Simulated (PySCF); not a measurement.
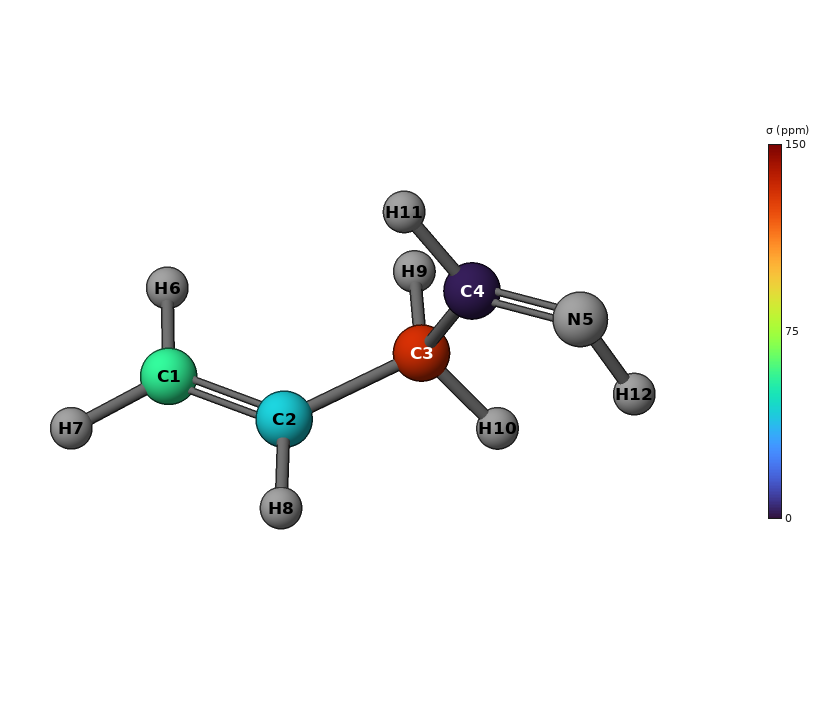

Atoms are coloured by their isotropic NMR shieldings (C only, the others grey). Computed geometry: PBE0-D3(BJ)/def2-SVP optimisation. No frequency run is at hand to confirm it as a minimum. Properties computed with GIAO PBE0/pcSseg-1 NMR shielding, non-relativistic, IEF-PCM chloroform (PySCF 2.14.0).

> Which C atom is the most shielded (lowest chemical shift)?

C3 (131.6 ppm).

> Which C atom is the least shielded (highest chemical shift)?

C4 (2.8 ppm).

> How wide is the range of C shifts?

128.8 ppm.

Give the isotropic NMR shieldings of the C atoms atom by atom.

```csv
atom,σ (ppm)
C1,56.5
C2,42.5
C3,131.6
C4,2.8
```

The PBE0/pcSseg-1 NMR shielding run behind this (12 atoms in its input) took 24 s (wall time) on one thread (processor not recorded).
